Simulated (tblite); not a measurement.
# Run report: C₂H₁₃ClOSi₄, geometry relaxation

The run: geometry relaxation of C₂H₁₃ClOSi₄, SMILES [SiH3]O[Si@H]([SiH3])[SiH2]CCCl. Method and program: GFN2-xTB geometry optimisation, gas phase (tblite 0.8.0).

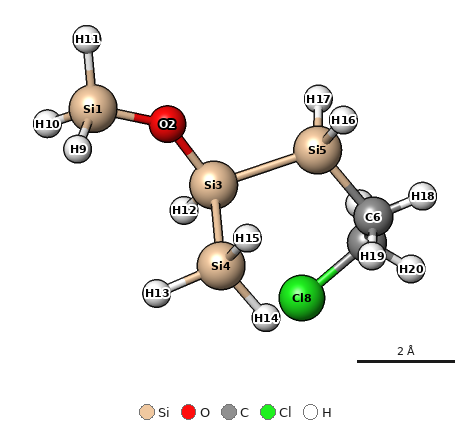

The input geometry (ball-and-stick view, seen at a tilt; atoms are numbered from 1 in the order of the input).

Summary

- outcome: converged
- total energy: −722.1400 eV
- hardware: 1 CPU thread, shared host
- wall time: 2.5 s
- peak memory: 0.91 GiB

Input
```
{"job": {"xc": "GFN2-xTB", "basis": "xTB", "kind": "relax"}, "charge": 0, "multiplicity": 1}
Si    -3.556400     1.405600     0.989700
O     -1.996600     0.895100     1.015800
Si    -0.771000     0.426500    -0.012300
Si    -1.357200    -1.450000    -1.225300
Si     1.108700    -0.143900     1.184100
C      2.501700    -0.760400     0.102700
C      3.270600     0.274000    -0.724400
Cl     2.398500     0.721200    -2.199600
H     -4.394200     0.362700     0.347500
H     -3.661200     2.666300     0.218200
H     -4.041100     1.633400     2.375000
H     -0.495300     1.569000    -0.922600
H     -2.539400    -1.179600    -2.072400
H     -0.217500    -1.905100    -2.069700
H     -1.708100    -2.558400    -0.287700
H      0.757200    -1.212800     2.159000
H      1.597800     1.022800     1.972100
H      3.228600    -1.217600     0.796100
H      2.160200    -1.576200    -0.529400
H      4.231200    -0.149700    -1.039600
H      3.474600     1.194000    -0.155100
```

The first line tells a small driver script what to run in tblite; the rest is the geometry in Å.

Command:
```bash
OMP_NUM_THREADS=1 python <driver script> task.json out
```

What the program printed
```
step      E/eV     max force
  0    -721.74255    1.710
  1    -721.81068    0.801
  2    -721.86137    0.526
  3    -721.88808    0.471
  4    -721.91136    0.444
  5    -721.92989    0.365
  6    -721.95087    0.417
  7    -721.97354    0.512
  8    -721.99428    0.380
  9    -722.00687    0.235
 10    -722.01309    0.154
 11    -722.01743    0.191
 12    -722.02240    0.195
 13    -722.02790    0.165
 14    -722.03308    0.153
 15    -722.03718    0.129
 16    -722.04018    0.130
 17    -722.04272    0.112
 18    -722.04563    0.115
 19    -722.04944    0.149
 20    -722.05406    0.151
 21    -722.05865    0.165
 22    -722.06254    0.140
 23    -722.06591    0.148
 24    -722.06913    0.116
 25    -722.07244    0.119
 26    -722.07570    0.109
 27    -722.07837    0.139
 28    -722.08019    0.124
 29    -722.08158    0.082
 30    -722.08294    0.075
 31    -722.08433    0.090
 32    -722.08567    0.084
 33    -722.08677    0.079
 34    -722.08764    0.061
 35    -722.08847    0.077
 36    -722.08950    0.088
 37    -722.09085    0.082
 38    -722.09237    0.102
 39    -722.09368    0.086
 40    -722.09466    0.075
 41    -722.09551    0.063
 42    -722.09658    0.081
 43    -722.09814    0.110
 44    -722.10015    0.105
 45    -722.10227    0.110
 46    -722.10422    0.099
 47    -722.10619    0.101
 48    -722.10828    0.111
 49    -722.11017    0.101
 50    -722.11165    0.078
 51    -722.11287    0.084
 52    -722.11414    0.091
 53    -722.11553    0.115
 54    -722.11664    0.090
 55    -722.11733    0.052
 56    -722.11789    0.051
 57    -722.11859    0.085
 58    -722.11950    0.096
 59    -722.12037    0.070
 60    -722.12092    0.044
 61    -722.12125    0.034
 62    -722.12125    0.034
 63    -722.12139    0.033
 64    -722.12183    0.036
 65    -722.12198    0.042
 66    -722.12230    0.037
 67    -722.12249    0.036
 68    -722.12272    0.043
 69    -722.12298    0.043
 70    -722.12334    0.050
 71    -722.12376    0.062
 72    -722.12423    0.067
 73    -722.12466    0.055
 74    -722.12497    0.043
 75    -722.12522    0.039
 76    -722.12548    0.045
 77    -722.12579    0.062
 78    -722.12616    0.062
 79    -722.12648    0.056
 80    -722.12669    0.033
 81    -722.12682    0.035
 82    -722.12697    0.044
 83    -722.12715    0.039
 84    -722.12733    0.033
 85    -722.12747    0.022
 86    -722.12757    0.026
 87    -722.12768    0.030
 88    -722.12782    0.025
 89    -722.12796    0.030
 90    -722.12810    0.028
 91    -722.12823    0.031
 92    -722.12839    0.031
 93    -722.12861    0.044
 94    -722.12885    0.052
 95    -722.12907    0.044
 96    -722.12926    0.034
 97    -722.12946    0.036
 98    -722.12970    0.037
 99    -722.12993    0.042
100    -722.13012    0.037
101    -722.13031    0.033
102    -722.13053    0.039
103    -722.13086    0.051
104    -722.13125    0.056
105    -722.13161    0.048
106    -722.13185    0.037
107    -722.13202    0.031
108    -722.13218    0.032
109    -722.13238    0.032
110    -722.13260    0.035
111    -722.13280    0.027
112    -722.13292    0.026
113    -722.13302    0.026
114    -722.13315    0.033
115    -722.13337    0.041
116    -722.13365    0.049
117    -722.13392    0.038
118    -722.13412    0.034
119    -722.13429    0.033
120    -722.13448    0.039
121    -722.13471    0.040
122    -722.13489    0.028
123    -722.13501    0.021
124    -722.13511    0.032
125    -722.13521    0.033
126    -722.13532    0.028
127    -722.13541    0.023
128    -722.13548    0.017
129    -722.13554    0.024
130    -722.13559    0.018
131    -722.13563    0.014
132    -722.13567    0.016
133    -722.13571    0.019
134    -722.13578    0.026
135    -722.13584    0.018
136    -722.13587    0.012
137    -722.13590    0.013
138    -722.13593    0.018
139    -722.13600    0.030
140    -722.13612    0.037
141    -722.13626    0.033
142    -722.13637    0.022
143    -722.13643    0.017
144    -722.13650    0.024
145    -722.13660    0.034
146    -722.13674    0.040
147    -722.13689    0.033
148    -722.13701    0.024
149    -722.13709    0.024
150    -722.13717    0.023
151    -722.13725    0.020
152    -722.13732    0.021
153    -722.13738    0.025
154    -722.13745    0.032
155    -722.13755    0.032
156    -722.13763    0.021
157    -722.13769    0.017
158    -722.13773    0.017
159    -722.13778    0.022
160    -722.13787    0.024
161    -722.13796    0.020
162    -722.13804    0.026
163    -722.13811    0.024
164    -722.13819    0.022
165    -722.13827    0.022
166    -722.13835    0.019
167    -722.13843    0.022
168    -722.13852    0.027
169    -722.13862    0.025
170    -722.13870    0.019
171    -722.13875    0.010
172    -722.13878    0.011
173    -722.13881    0.013
174    -722.13884    0.011
175    -722.13886    0.010
176    -722.13887    0.009
177    -722.13889    0.007
178    -722.13890    0.009
179    -722.13891    0.012
180    -722.13893    0.011
181    -722.13894    0.008
182    -722.13895    0.008
183    -722.13897    0.012
184    -722.13899    0.016
185    -722.13902    0.015
186    -722.13904    0.009
187    -722.13906    0.011
188    -722.13909    0.017
189    -722.13912    0.018
190    -722.13915    0.014
191    -722.13917    0.008
192    -722.13918    0.009
193    -722.13921    0.018
194    -722.13925    0.027
195    -722.13931    0.028
196    -722.13935    0.018
197    -722.13938    0.010
198    -722.13941    0.016
199    -722.13945    0.020
200    -722.13950    0.020
201    -722.13955    0.018
202    -722.13959    0.012
203    -722.13961    0.014
204    -722.13964    0.017
205    -722.13967    0.013
206    -722.13971    0.012
207    -722.13974    0.012
208    -722.13977    0.016
209    -722.13979    0.016
210    -722.13982    0.014
211    -722.13985    0.010
212    -722.13987    0.009
213    -722.13989    0.009
214    -722.13991    0.010
215    -722.13992    0.010
216    -722.13994    0.008
217    -722.13996    0.008
218    -722.13997    0.009
219    -722.13999    0.009
220    -722.14000    0.005
221    -722.14000    0.007
222    -722.14001    0.006
223    -722.14002    0.007
224    -722.14003    0.007
225    -722.14003    0.006
226    -722.14004    0.005
227    -722.14004    0.004
228    -722.14004    0.005
229    -722.14005    0.004
```

Trajectory as extended XYZ (Å, eV, eV/Å), 5 of the 12 frames kept, from step=0 to step=229
```
21
Properties=species:S:1:pos:R:3:forces:R:3 step=0 energy=-721.74255
Si   -3.5564    1.4056    0.9897   -0.1290   0.0020   0.0290
O    -1.9966    0.8951    1.0158   -0.1470   0.0820  -0.4180
Si   -0.7710    0.4265   -0.0123   -0.0760   0.1020  -0.1670
Si   -1.3572   -1.4500   -1.2253   -0.2950  -0.0880  -0.0090
Si    1.1087   -0.1439    1.1841   -1.0600   0.8860   1.0080
C     2.5017   -0.7604    0.1027    0.9800  -0.2160   0.0590
C     3.2706    0.2740   -0.7244    0.1730  -0.3040   0.4840
Cl    2.3985    0.7212   -2.1996   -0.1480   0.0670  -0.0360
H    -4.3942    0.3627    0.3475    0.2950   0.1990   0.1220
H    -3.6612    2.6663    0.2182    0.1380  -0.3120   0.1570
H    -4.0411    1.6334    2.3750    0.4230  -0.1430  -0.3410
H    -0.4953    1.5690   -0.9226   -0.2130  -0.0140   0.2010
H    -2.5394   -1.1796   -2.0724    0.2000  -0.2630   0.0050
H    -0.2175   -1.9051   -2.0697   -0.3950   0.0710   0.2060
H    -1.7081   -2.5584   -0.2877    0.0970   0.1790  -0.3790
H     0.7572   -1.2128    2.1590    0.3070   0.1310  -0.1550
H     1.5978    1.0228    1.9721    0.1740  -0.3450  -0.0450
H     3.2286   -1.2176    0.7961   -0.0320   0.1220  -0.2930
H     2.1602   -1.5762   -0.5294    0.0220   0.0250  -0.1900
H     4.2312   -0.1497   -1.0396   -0.1110   0.0880  -0.0840
H     3.4746    1.1940   -0.1551   -0.2040  -0.2680  -0.1540
21
Properties=species:S:1:pos:R:3:forces:R:3 step=62 energy=-722.12125
Si   -3.4311    1.3014    1.1246   -0.0050  -0.0090  -0.0060
O    -1.9554    0.7446    0.7830   -0.0010   0.0010   0.0090
Si   -0.7604    0.3664   -0.2817   -0.0160  -0.0140   0.0090
Si   -1.4877   -1.4396   -1.5467    0.0130  -0.0030  -0.0040
Si    1.0268    0.1233    1.1783    0.0020  -0.0080  -0.0150
C     2.5521   -0.7198    0.3699   -0.0120   0.0020   0.0120
C     3.2869    0.1429   -0.6285   -0.0100   0.0180  -0.0050
Cl    2.1993    0.6629   -1.9487    0.0050  -0.0240  -0.0240
H    -4.3979    0.3328    0.6087   -0.0110  -0.0040  -0.0030
H    -3.6003    2.5980    0.4699   -0.0040  -0.0080   0.0160
H    -3.4502    1.3962    2.5805    0.0210  -0.0010  -0.0100
H    -0.6704    1.5785   -1.1203    0.0210   0.0250  -0.0050
H    -2.6512   -1.1882   -2.4104    0.0280   0.0030   0.0180
H    -0.4081   -1.8951   -2.4313   -0.0180  -0.0050   0.0070
H    -1.8595   -2.6029   -0.7254    0.0140   0.0200  -0.0150
H     0.7227   -0.7631    2.3203    0.0110   0.0100  -0.0040
H     1.5701    1.3417    1.8124    0.0100   0.0090  -0.0160
H     3.2694   -0.9800    1.1481   -0.0040  -0.0270   0.0170
H     2.2592   -1.6542   -0.1103   -0.0160   0.0060   0.0000
H     4.1157   -0.3833   -1.1057   -0.0160  -0.0100  -0.0020
H     3.6612    1.0544   -0.1647   -0.0100   0.0220   0.0210
21
Properties=species:S:1:pos:R:3:forces:R:3 step=124 energy=-722.13511
Si   -3.4634    1.2244    1.1830   -0.0090  -0.0040   0.0040
O    -1.9769    0.8082    0.7164   -0.0070   0.0050  -0.0040
Si   -0.7399    0.4698   -0.3087    0.0050   0.0070  -0.0070
Si   -1.3680   -1.3451   -1.6061   -0.0100  -0.0120  -0.0020
Si    1.0200    0.2349    1.1800    0.0140   0.0190   0.0210
C     2.4832   -0.7425    0.4154   -0.0050  -0.0040   0.0010
C     3.2319    0.0158   -0.6556    0.0030   0.0020   0.0170
Cl    2.1600    0.4050   -2.0318   -0.0080   0.0030  -0.0180
H    -4.3936    0.2196    0.6671    0.0100  -0.0020  -0.0010
H    -3.7686    2.5442    0.6331    0.0100  -0.0070   0.0010
H    -3.3924    1.2285    2.6413    0.0030  -0.0020  -0.0070
H    -0.6300    1.7013   -1.1182   -0.0010   0.0120   0.0040
H    -2.5246   -1.1244   -2.4835   -0.0050  -0.0040  -0.0010
H    -0.2676   -1.7742   -2.4742   -0.0050   0.0000  -0.0020
H    -1.7106   -2.5157   -0.7841   -0.0090  -0.0100  -0.0080
H     0.6933   -0.5362    2.3952    0.0010   0.0040  -0.0030
H     1.6375    1.4716    1.7016    0.0070   0.0000  -0.0040
H     3.2027   -0.9872    1.1974   -0.0050  -0.0030  -0.0060
H     2.1337   -1.6899    0.0033    0.0030  -0.0100   0.0060
H     4.0616   -0.5597   -1.0702   -0.0080   0.0040  -0.0020
H     3.6028    0.9685   -0.2793    0.0160   0.0020   0.0100
21
Properties=species:S:1:pos:R:3:forces:R:3 step=166 energy=-722.13835
Si   -3.4694    1.1384    1.2036    0.0060   0.0090  -0.0060
O    -1.9666    0.8403    0.7024   -0.0070  -0.0050   0.0060
Si   -0.7324    0.5107   -0.3283    0.0080   0.0000   0.0140
Si   -1.3753   -1.2930   -1.6374   -0.0010  -0.0070   0.0050
Si    1.0416    0.3397    1.1563   -0.0050  -0.0030   0.0090
C     2.4551   -0.7493    0.4511   -0.0070   0.0040  -0.0010
C     3.2492   -0.0638   -0.6358    0.0060  -0.0090   0.0100
Cl    2.1916    0.4081   -1.9990    0.0090  -0.0030   0.0040
H    -4.3417    0.0984    0.6579   -0.0010  -0.0020  -0.0010
H    -3.8504    2.4592    0.7083   -0.0100   0.0020  -0.0020
H    -3.3828    1.0892    2.6600    0.0030  -0.0050   0.0000
H    -0.6434    1.7413   -1.1427    0.0010   0.0140   0.0020
H    -2.5427   -1.0513   -2.4952   -0.0020   0.0030  -0.0050
H    -0.2905   -1.7175   -2.5266    0.0060   0.0040  -0.0050
H    -1.7210   -2.4776   -0.8382   -0.0030  -0.0110   0.0150
H     0.7237   -0.3066    2.4451   -0.0120   0.0070  -0.0130
H     1.7078    1.5982    1.5511   -0.0010  -0.0060  -0.0070
H     3.1523   -1.0030    1.2500    0.0060   0.0020  -0.0160
H     2.0607   -1.6920    0.0688    0.0000   0.0090  -0.0010
H     4.0208   -0.7089   -1.0589    0.0020   0.0050  -0.0070
H     3.7046    0.8564   -0.2704    0.0000  -0.0090   0.0000
21
Properties=species:S:1:pos:R:3:forces:R:3 step=229 energy=-722.14005
Si   -3.4884    1.0849    1.2064    0.0010   0.0010  -0.0010
O    -1.9728    0.9140    0.6841   -0.0010  -0.0010   0.0000
Si   -0.7319    0.5841   -0.3378    0.0000  -0.0030   0.0010
Si   -1.3407   -1.2571   -1.6115    0.0000  -0.0020  -0.0010
Si    1.0558    0.4175    1.1289    0.0020   0.0000   0.0030
C     2.3989   -0.7679    0.4383   -0.0010   0.0010   0.0000
C     3.2565   -0.1281   -0.6275    0.0010  -0.0010   0.0020
Cl    2.2480    0.4956   -1.9659   -0.0020   0.0020   0.0010
H    -4.2913    0.0050    0.6313   -0.0010   0.0000   0.0000
H    -3.9654    2.3915    0.7591   -0.0010   0.0000   0.0010
H    -3.3861    0.9862    2.6594    0.0000   0.0020   0.0010
H    -0.6573    1.8088   -1.1616   -0.0010   0.0020  -0.0010
H    -2.5234   -1.0694   -2.4618    0.0010   0.0000  -0.0010
H    -0.2521   -1.6641   -2.5050   -0.0010   0.0010  -0.0010
H    -1.6395   -2.4356   -0.7829    0.0010  -0.0010   0.0000
H     0.7291   -0.1519    2.4506    0.0000   0.0000  -0.0030
H     1.7852    1.6602    1.4505    0.0000   0.0000   0.0000
H     3.0655   -1.0833    1.2410   -0.0010   0.0000  -0.0010
H     1.9403   -1.6727    0.0364    0.0000   0.0010   0.0000
H     3.9603   -0.8293   -1.0786    0.0020  -0.0010   0.0010
H     3.8005    0.7287   -0.2313    0.0000   0.0010  -0.0010
```

Hardware: one thread of Arm Neoverse V2. The machine was shared with other jobs.
